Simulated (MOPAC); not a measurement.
Si$_{2}$NH$_{7}$O$_{2}$: saddle-point search (part 1 of 2)

The run: saddle-point search of Si$_{2}$NH$_{7}$O$_{2}$. Method and program: AM1, closed shell (MOPAC 23.2.5).

The geometry was optimised with AM1.

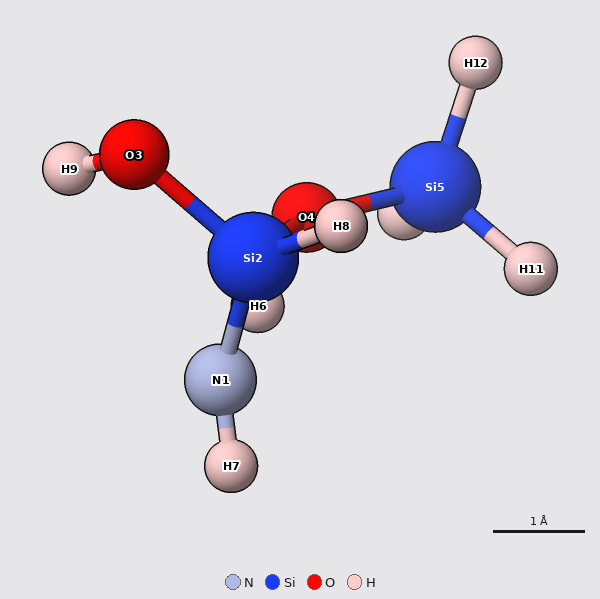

*The input geometry (ball-and-stick view, seen at a tilt; atoms are numbered from 1 in the order of the input).*

Bond lengths as drawn: H–N 0.96 Å, H–O 0.95 to 1.15 Å, H–Si 1.45 to 1.46 Å, N–Si 1.60 Å and O–Si 1.75 to 1.92 Å.

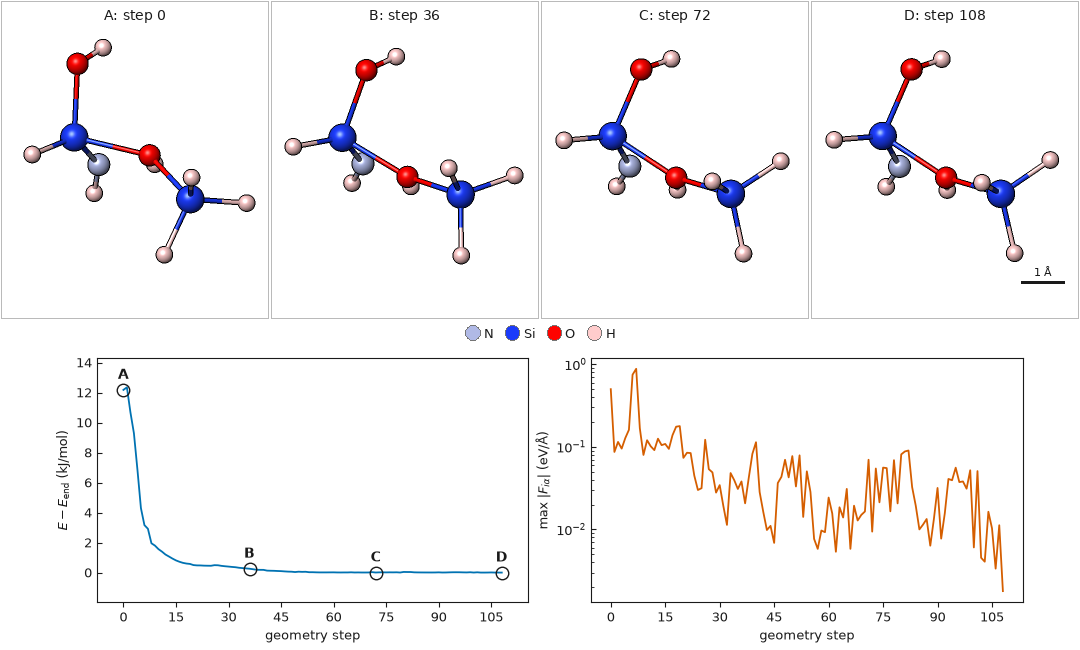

*Frames of the saddle-point search (ball-and-stick view, seen at a tilt) above the curves, on which the letters mark them (steps are counted from 0).*

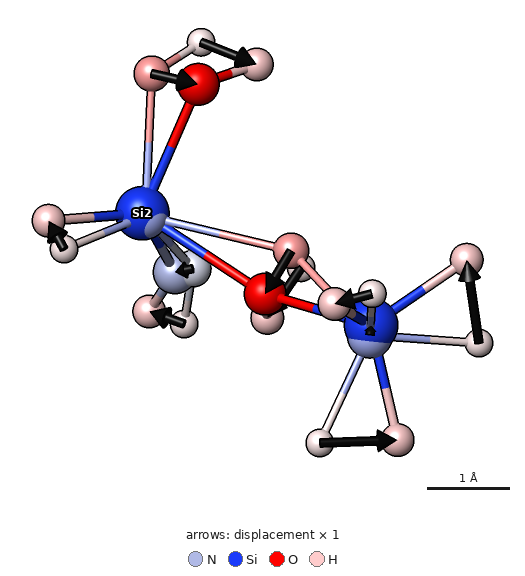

*Start (faint) and end (solid) with the displacements as black arrows, at true length (ball-and-stick view, seen at a tilt). The two geometries are laid on each other by the best rigid fit.*

The largest move after the best rigid fit is that of H10, 1.07 Å. Largest moves by element: H 1.07 Å, O 0.62 Å, N 0.24 Å, Si 0.13 Å. Among the contacts that change: Si2–O4 1.923 → 1.884 Å, O4–H6 1.147 → 1.175 Å, O4–Si5 1.775 → 1.763 Å, N1–Si2 1.601 → 1.607 Å. Among the angles that change: Si5–O4–H6 114.9° → 123.3°, Si2–O4–Si5 144.3° → 152.6°, O3–Si2–O4 99.6° → 96.4°. The energy falls by 12.2 kJ/mol in 108 geometry steps. The largest force component goes from 0.5 to 0.0018 eV/Å. (Atoms are counted from 1 in the order of the input.)

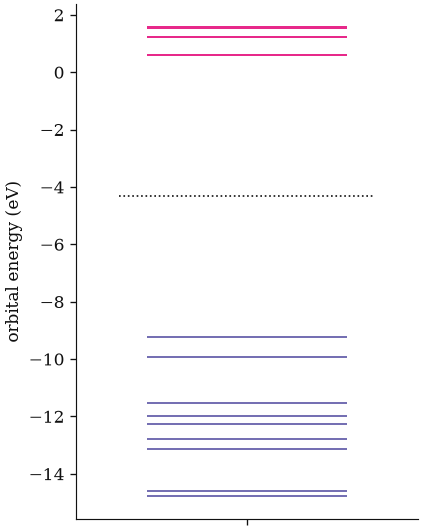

*Orbital energies near the frontier; the dotted line parts filled from empty levels, and levels within 0.02 eV of each other stand side by side.*

Highest filled −9.23 eV, lowest empty 0.60 eV, 9.83 eV apart.

The input and output of the run follow.

### The input (h7no2si2.mop)
```
am1 gnorm=0.1 ts cycles=150 aux(precision=9) threads=1
H7NO2Si2 ts

N     -0.357086 1     1.241880 1    -0.922078 1
Si     0.839145 1     0.184402 1    -1.044755 1
O      0.673768 1    -0.979299 1    -2.340581 1
O     -0.249740 1    -0.667811 1     0.292021 1
Si    -0.328597 1    -1.139000 1     2.001042 1
H     -0.981404 1     0.160782 1    -0.014502 1
H     -0.601619 1     2.154722 1    -0.746548 1
H      2.241291 1     0.203966 1    -0.691187 1
H     -0.210095 1    -1.052127 1    -2.680078 1
H     -1.731312 1    -1.258733 1     2.368442 1
H      0.276151 1    -0.062463 1     2.774318 1
H      0.391099 1    -2.376005 1     2.244096 1
```

Run as:
```bash
mopac h7no2si2.mop
```

### Log
```
MOPAC v23.2.5
AM1 CALCULATION RESULTS

 *  AM1        - The AM1 Hamiltonian to be used
 *  TS         - USE EF ROUTINE FOR TS SEARCH
 *  THREADS=1  - MULTI-THREADING NOT USED
 *  CYCLES=    - DO A MAXIMUM OF 150 STEPS
 *  GNORM      - EXIT WHEN GRADIENT NORM DROPS BELOW 0.100
 *  AUX        - OUTPUT AUXILIARY INFORMATION
am1 gnorm=0.1 ts cycles=150 aux(precision=9) threads=1
 H7NO2Si2 ts

   ATOM   CHEMICAL          X               Y               Z
  NUMBER   SYMBOL      (ANGSTROMS)     (ANGSTROMS)     (ANGSTROMS)

     1       N         -0.35708600  *   1.24188000  *  -0.92207800  *
     2      Si          0.83914500  *   0.18440200  *  -1.04475500  *
     3       O          0.67376800  *  -0.97929900  *  -2.34058100  *
     4       O         -0.24974000  *  -0.66781100  *   0.29202100  *
     5      Si         -0.32859700  *  -1.13900000  *   2.00104200  *
     6       H         -0.98140400  *   0.16078200  *  -0.01450200  *
     7       H         -0.60161900  *   2.15472200  *  -0.74654800  *
     8       H          2.24129100  *   0.20396600  *  -0.69118700  *
     9       H         -0.21009500  *  -1.05212700  *  -2.68007800  *
    10       H         -1.73131200  *  -1.25873300  *   2.36844200  *
    11       H          0.27615100  *  -0.06246300  *   2.77431800  *
    12       H          0.39109900  *  -2.37600500  *   2.24409600  *

          CARTESIAN COORDINATES

    NO.       ATOM           X           Y           Z

     1         N         -0.3571      1.2419     -0.9221
     2        Si          0.8391      0.1844     -1.0448
     3         O          0.6738     -0.9793     -2.3406
     4         O         -0.2497     -0.6678      0.2920
     5        Si         -0.3286     -1.1390      2.0010
     6         H         -0.9814      0.1608     -0.0145
     7         H         -0.6016      2.1547     -0.7465
     8         H          2.2413      0.2040     -0.6912
     9         H         -0.2101     -1.0521     -2.6801
    10         H         -1.7313     -1.2587      2.3684
    11         H          0.2762     -0.0625      2.7743
    12         H          0.3911     -2.3760      2.2441

           Empirical Formula: H7 N O2 Si2  =    12 atoms

      MOLECULAR POINT GROUP   :   C1

      RHF CALCULATION, NO. OF DOUBLY OCCUPIED LEVELS = 16

          Transition state refinement using EF

          HESSIAN CALCULATED NUMERICALLY

 CYCLE:     1 TIME:   0.070 TIME LEFT:  2.00D  GRAD.:    20.504 HEAT: -107.9327
 CYCLE:     2 TIME:   0.004 TIME LEFT:  2.00D  GRAD.:     4.931 HEAT: -107.8917
 CYCLE:     3 TIME:   0.004 TIME LEFT:  2.00D  GRAD.:     4.718 HEAT: -108.2880
 CYCLE:     4 TIME:   0.004 TIME LEFT:  2.00D  GRAD.:     4.621 HEAT: -108.6229
 CYCLE:     5 TIME:   0.004 TIME LEFT:  2.00D  GRAD.:     6.573 HEAT: -109.2005
 CYCLE:     6 TIME:   0.004 TIME LEFT:  2.00D  GRAD.:     8.432 HEAT: -109.8157
 CYCLE:     7 TIME:   0.000 TIME LEFT:  2.00D  GRAD.:    26.870 HEAT: -110.0868
 CYCLE:     8 TIME:   0.012 TIME LEFT:  2.00D  GRAD.:    28.895 HEAT: -110.1454
 CYCLE:     9 TIME:   0.000 TIME LEFT:  2.00D  GRAD.:     5.749 HEAT: -110.3760
 CYCLE:    10 TIME:   0.004 TIME LEFT:  2.00D  GRAD.:     3.970 HEAT: -110.4128
 CYCLE:    11 TIME:   0.004 TIME LEFT:  2.00D  GRAD.:     4.855 HEAT: -110.4688
 CYCLE:    12 TIME:   0.004 TIME LEFT:  2.00D  GRAD.:     4.385 HEAT: -110.5086
 CYCLE:    13 TIME:   0.000 TIME LEFT:  2.00D  GRAD.:     5.050 HEAT: -110.5548
 CYCLE:    14 TIME:   0.004 TIME LEFT:  2.00D  GRAD.:     5.933 HEAT: -110.5867
 CYCLE:    15 TIME:   0.004 TIME LEFT:  2.00D  GRAD.:     5.971 HEAT: -110.6195
 CYCLE:    16 TIME:   0.000 TIME LEFT:  2.00D  GRAD.:     5.161 HEAT: -110.6486
 CYCLE:    17 TIME:   0.004 TIME LEFT:  2.00D  GRAD.:     5.111 HEAT: -110.6704
 CYCLE:    18 TIME:   0.004 TIME LEFT:  2.00D  GRAD.:     5.324 HEAT: -110.6879
 CYCLE:    19 TIME:   0.004 TIME LEFT:  2.00D  GRAD.:     5.700 HEAT: -110.6987
 CYCLE:    20 TIME:   0.004 TIME LEFT:  2.00D  GRAD.:     6.097 HEAT: -110.7048
 CYCLE:    21 TIME:   0.000 TIME LEFT:  2.00D  GRAD.:     3.473 HEAT: -110.7233
 CYCLE:    22 TIME:   0.004 TIME LEFT:  2.00D  GRAD.:     3.066 HEAT: -110.7282
 CYCLE:    23 TIME:   0.004 TIME LEFT:  2.00D  GRAD.:     3.240 HEAT: -110.7289
 CYCLE:    24 TIME:   0.000 TIME LEFT:  2.00D  GRAD.:     1.757 HEAT: -110.7321
 CYCLE:    25 TIME:   0.004 TIME LEFT:  2.00D  GRAD.:     1.121 HEAT: -110.7333
 CYCLE:    26 TIME:   0.004 TIME LEFT:  2.00D  GRAD.:     1.358 HEAT: -110.7341
 CYCLE:    27 TIME:   0.004 TIME LEFT:  2.00D  GRAD.:     4.265 HEAT: -110.7244
 CYCLE:    28 TIME:   0.004 TIME LEFT:  2.00D  GRAD.:     3.403 HEAT: -110.7263
 CYCLE:    29 TIME:   0.004 TIME LEFT:  2.00D  GRAD.:     2.007 HEAT: -110.7356
 CYCLE:    30 TIME:   0.000 TIME LEFT:  2.00D  GRAD.:     1.380 HEAT: -110.7418
 CYCLE:    31 TIME:   0.004 TIME LEFT:  2.00D  GRAD.:     1.454 HEAT: -110.7469
 CYCLE:    32 TIME:   0.004 TIME LEFT:  2.00D  GRAD.:     0.919 HEAT: -110.7526
 CYCLE:    33 TIME:   0.004 TIME LEFT:  2.00D  GRAD.:     0.694 HEAT: -110.7573
 CYCLE:    34 TIME:   0.000 TIME LEFT:  2.00D  GRAD.:     2.244 HEAT: -110.7660
 CYCLE:    35 TIME:   0.004 TIME LEFT:  2.00D  GRAD.:     2.447 HEAT: -110.7712
 CYCLE:    36 TIME:   0.004 TIME LEFT:  2.00D  GRAD.:     1.898 HEAT: -110.7762
 CYCLE:    37 TIME:   0.004 TIME LEFT:  2.00D  GRAD.:     1.827 HEAT: -110.7812
 CYCLE:    38 TIME:   0.000 TIME LEFT:  2.00D  GRAD.:     1.172 HEAT: -110.7892
 CYCLE:    39 TIME:   0.004 TIME LEFT:  2.00D  GRAD.:     2.420 HEAT: -110.7977
 CYCLE:    40 TIME:   0.004 TIME LEFT:  2.00D  GRAD.:     4.618 HEAT: -110.7989
 CYCLE:    41 TIME:   0.004 TIME LEFT:  2.00D  GRAD.:     4.926 HEAT: -110.7992
 CYCLE:    42 TIME:   0.004 TIME LEFT:  2.00D  GRAD.:     1.385 HEAT: -110.8112
 CYCLE:    43 TIME:   0.000 TIME LEFT:  2.00D  GRAD.:     0.806 HEAT: -110.8132
 CYCLE:    44 TIME:   0.004 TIME LEFT:  2.00D  GRAD.:     0.504 HEAT: -110.8145
 CYCLE:    45 TIME:   0.004 TIME LEFT:  2.00D  GRAD.:     0.584 HEAT: -110.8173
 CYCLE:    46 TIME:   0.004 TIME LEFT:  2.00D  GRAD.:     0.393 HEAT: -110.8195
 CYCLE:    47 TIME:   0.004 TIME LEFT:  2.00D  GRAD.:     1.774 HEAT: -110.8238
 CYCLE:    48 TIME:   0.000 TIME LEFT:  2.00D  GRAD.:     2.259 HEAT: -110.8272
 CYCLE:    49 TIME:   0.008 TIME LEFT:  2.00D  GRAD.:     3.115 HEAT: -110.8287
 CYCLE:    50 TIME:   0.000 TIME LEFT:  2.00D  GRAD.:     1.699 HEAT: -110.8342
 CYCLE:    51 TIME:   0.004 TIME LEFT:  2.00D  GRAD.:     3.042 HEAT: -110.8285
 CYCLE:    52 TIME:   0.004 TIME LEFT:  2.00D  GRAD.:     1.516 HEAT: -110.8312
 CYCLE:    53 TIME:   0.004 TIME LEFT:  2.00D  GRAD.:     2.675 HEAT: -110.8298
 CYCLE:    54 TIME:   0.004 TIME LEFT:  2.00D  GRAD.:     0.708 HEAT: -110.8367
 CYCLE:    55 TIME:   0.004 TIME LEFT:  2.00D  GRAD.:     1.898 HEAT: -110.8366
 CYCLE:    56 TIME:   0.000 TIME LEFT:  2.00D  GRAD.:     1.366 HEAT: -110.8387
 CYCLE:    57 TIME:   0.004 TIME LEFT:  2.00D  GRAD.:     0.407 HEAT: -110.8399
 CYCLE:    58 TIME:   0.004 TIME LEFT:  2.00D  GRAD.:     0.352 HEAT: -110.8399
 CYCLE:    59 TIME:   0.004 TIME LEFT:  2.00D  GRAD.:     0.538 HEAT: -110.8399
 CYCLE:    60 TIME:   0.000 TIME LEFT:  2.00D  GRAD.:     0.506 HEAT: -110.8393
 CYCLE:    61 TIME:   0.004 TIME LEFT:  2.00D  GRAD.:     1.249 HEAT: -110.8389
 CYCLE:    62 TIME:   0.004 TIME LEFT:  2.00D  GRAD.:     0.788 HEAT: -110.8405
 CYCLE:    63 TIME:   0.000 TIME LEFT:  2.00D  GRAD.:     0.307 HEAT: -110.8409
 CYCLE:    64 TIME:   0.004 TIME LEFT:  2.00D  GRAD.:     0.992 HEAT: -110.8404
 CYCLE:    65 TIME:   0.004 TIME LEFT:  2.00D  GRAD.:     0.592 HEAT: -110.8404
 CYCLE:    66 TIME:   0.004 TIME LEFT:  2.00D  GRAD.:     1.562 HEAT: -110.8383
 CYCLE:    67 TIME:   0.000 TIME LEFT:  2.00D  GRAD.:     0.349 HEAT: -110.8412
 CYCLE:    68 TIME:   0.004 TIME LEFT:  2.00D  GRAD.:     1.026 HEAT: -110.8403
 CYCLE:    69 TIME:   0.004 TIME LEFT:  2.00D  GRAD.:     0.554 HEAT: -110.8413
 CYCLE:    70 TIME:   0.000 TIME LEFT:  2.00D  GRAD.:     0.512 HEAT: -110.8415
 CYCLE:    71 TIME:   0.004 TIME LEFT:  2.00D  GRAD.:     0.784 HEAT: -110.8409
 CYCLE:    72 TIME:   0.004 TIME LEFT:  2.00D  GRAD.:     2.512 HEAT: -110.8354
 CYCLE:    73 TIME:   0.004 TIME LEFT:  2.00D  GRAD.:     0.371 HEAT: -110.8415
 CYCLE:    74 TIME:   0.004 TIME LEFT:  2.00D  GRAD.:     2.000 HEAT: -110.8391
 CYCLE:    75 TIME:   0.004 TIME LEFT:  2.00D  GRAD.:     1.243 HEAT: -110.8387
 CYCLE:    76 TIME:   0.004 TIME LEFT:  2.00D  GRAD.:     1.794 HEAT: -110.8397
 CYCLE:    77 TIME:   0.000 TIME LEFT:  2.00D  GRAD.:     1.957 HEAT: -110.8386
 CYCLE:    78 TIME:   0.004 TIME LEFT:  2.00D  GRAD.:     0.714 HEAT: -110.8391
 CYCLE:    79 TIME:   0.004 TIME LEFT:  2.00D  GRAD.:     2.361 HEAT: -110.8381
 CYCLE:    80 TIME:   0.004 TIME LEFT:  2.00D  GRAD.:     0.779 HEAT: -110.8416
 CYCLE:    81 TIME:   0.004 TIME LEFT:  2.00D  GRAD.:     3.538 HEAT: -110.8325
 CYCLE:    82 TIME:   0.004 TIME LEFT:  2.00D  GRAD.:     2.924 HEAT: -110.8337
 CYCLE:    83 TIME:   0.008 TIME LEFT:  2.00D  GRAD.:     3.255 HEAT: -110.8338
 CYCLE:    84 TIME:   0.004 TIME LEFT:  2.00D  GRAD.:     1.174 HEAT: -110.8386
 CYCLE:    85 TIME:   0.000 TIME LEFT:  2.00D  GRAD.:     0.731 HEAT: -110.8398
 CYCLE:    86 TIME:   0.004 TIME LEFT:  2.00D  GRAD.:     0.459 HEAT: -110.8405
 CYCLE:    87 TIME:   0.004 TIME LEFT:  2.00D  GRAD.:     0.676 HEAT: -110.8408
 CYCLE:    88 TIME:   0.000 TIME LEFT:  2.00D  GRAD.:     0.554 HEAT: -110.8410
 CYCLE:    89 TIME:   0.004 TIME LEFT:  2.00D  GRAD.:     0.370 HEAT: -110.8411
 CYCLE:    90 TIME:   0.004 TIME LEFT:  2.00D  GRAD.:     0.623 HEAT: -110.8407
 CYCLE:    91 TIME:   0.000 TIME LEFT:  2.00D  GRAD.:     1.525 HEAT: -110.8389
 CYCLE:    92 TIME:   0.004 TIME LEFT:  2.00D  GRAD.:     0.364 HEAT: -110.8415
 CYCLE:    93 TIME:   0.004 TIME LEFT:  2.00D  GRAD.:     0.868 HEAT: -110.8410
 CYCLE:    94 TIME:   0.004 TIME LEFT:  2.00D  GRAD.:     1.899 HEAT: -110.8390
 CYCLE:    95 TIME:   0.000 TIME LEFT:  2.00D  GRAD.:     1.712 HEAT: -110.8377
 CYCLE:    96 TIME:   0.008 TIME LEFT:  2.00D  GRAD.:     2.231 HEAT: -110.8373
 CYCLE:    97 TIME:   0.000 TIME LEFT:  2.00D  GRAD.:     1.418 HEAT: -110.8377
 CYCLE:    98 TIME:   0.004 TIME LEFT:  2.00D  GRAD.:     1.790 HEAT: -110.8394
 CYCLE:    99 TIME:   0.004 TIME LEFT:  2.00D  GRAD.:     1.410 HEAT: -110.8403
 CYCLE:   100 TIME:   0.004 TIME LEFT:  2.00D  GRAD.:     2.490 HEAT: -110.8374
 CYCLE:   101 TIME:   0.004 TIME LEFT:  2.00D  GRAD.:     0.323 HEAT: -110.8419
 CYCLE:   102 TIME:   0.000 TIME LEFT:  2.00D  GRAD.:     2.322 HEAT: -110.8382
 CYCLE:   103 TIME:   0.004 TIME LEFT:  2.00D  GRAD.:     0.216 HEAT: -110.8423
 CYCLE:   104 TIME:   0.004 TIME LEFT:  2.00D  GRAD.:     0.191 HEAT: -110.8425
 CYCLE:   105 TIME:   0.000 TIME LEFT:  2.00D  GRAD.:     0.871 HEAT: -110.8418
 CYCLE:   106 TIME:   0.004 TIME LEFT:  2.00D  GRAD.:     0.515 HEAT: -110.8404
 CYCLE:   107 TIME:   0.004 TIME LEFT:  2.00D  GRAD.:     0.178 HEAT: -110.8423
 CYCLE:   108 TIME:   0.004 TIME LEFT:  2.00D  GRAD.:     0.592 HEAT: -110.8424
 CYCLE:   109 TIME:   0.000 TIME LEFT:  2.00D  GRAD.:     0.078 HEAT: -110.8426

     GRADIENT =  0.07809 IS LESS THAN CUTOFF =  0.10000

 -------------------------------------------------------------------------------
 am1 gnorm=0.1 ts cycles=150 aux(precision=9) threads=1
 H7NO2Si2 ts

     GEOMETRY OPTIMISED USING EIGENVECTOR FOLLOWING (TS).
     SCF FIELD WAS ACHIEVED

                              AM1 CALCULATION

          FINAL HEAT OF FORMATION =       -110.84263 KCAL/MOL =    -463.76556 KJ/MOL

          COSMO AREA              =        148.91 SQUARE ANGSTROMS
          COSMO VOLUME            =        144.57 CUBIC ANGSTROMS

          GRADIENT NORM           =          0.07809          =       0.02254 PER ATOM
          IONIZATION POTENTIAL    =          9.234935 EV
          HOMO LUMO ENERGIES (EV) =         -9.235  0.603
          NO. OF FILLED LEVELS    =         16
          MOLECULAR WEIGHT        =        109.2318         POINT GROUP:  C1

          MOLECULAR DIMENSIONS (Angstroms)

            Atom       Atom       Distance
            H    12    H     7     5.65420
            O     3    H    11     4.73864
            H    10    H     8     3.98544

          SCF CALCULATIONS        =        157

          WALL-CLOCK TIME         =      0.426 SECONDS
          COMPUTATION TIME        =      0.424 SECONDS

   ATOM   CHEMICAL          X               Y               Z
  NUMBER   SYMBOL      (ANGSTROMS)     (ANGSTROMS)     (ANGSTROMS)

     1       N         -0.31166142  *   1.37221923  *  -1.03216990  *
     2      Si          0.82500276  *   0.23979196  *  -1.12183862  *
     3       O          0.42082373  *  -1.24242119  *  -1.96296303  *
     4       O         -0.00154804  *  -0.21101212  *   0.50976185  *
     5      Si         -0.32456427  *  -1.31045556  *   1.84940912  *
     6       H         -0.71085171  *   0.68111189  *   0.22211319  *
     7       H         -0.52106607  *   2.30764398  *  -1.13340974  *
     8       H          2.26506178  *   0.28840296  *  -1.10117587  *
     9       H         -0.50316051  *  -1.36649968  *  -2.13729185  *
    10       H         -1.46534666  *  -2.15633006  *   1.53162053  *
    11       H         -0.63317704  *  -0.50462911  *   3.02200509  *
    12       H          0.85561485  *  -2.12441108  *   2.09638763  *

                             CARTESIAN COORDINATES

   1    N       -0.311661418     1.372219231    -1.032169897
   2   Si        0.825002760     0.239791957    -1.121838619
   3    O        0.420823734    -1.242421189    -1.962963028
   4    O       -0.001548041    -0.211012120     0.509761853
   5   Si       -0.324564270    -1.310455558     1.849409124
   6    H       -0.710851708     0.681111889     0.222113188
   7    H       -0.521066072     2.307643977    -1.133409736
   8    H        2.265061784     0.288402965    -1.101175871
   9    H       -0.503160512    -1.366499677    -2.137291846
  10    H       -1.465346664    -2.156330065     1.531620529
  11    H       -0.633177042    -0.504629112     3.022005093
  12    H        0.855614849    -2.124411078     2.096387628

           Empirical Formula: H7 N O2 Si2  =    12 atoms

      MOLECULAR POINT GROUP   :   C1

                  EIGENVALUES
 -35.99879 -34.98884 -29.95634 -18.73231 -17.68598 -16.27551 -15.91219 -14.78232
 -14.58498 -13.12374 -12.78604 -12.24892 -11.99718 -11.53973  -9.91760  -9.23494
   0.60316   1.23205   1.54254   1.57953   1.78871   2.27892   2.48688   3.56911
   4.74855   6.51063   7.27075

              NET ATOMIC CHARGES AND DIPOLE CONTRIBUTIONS
```
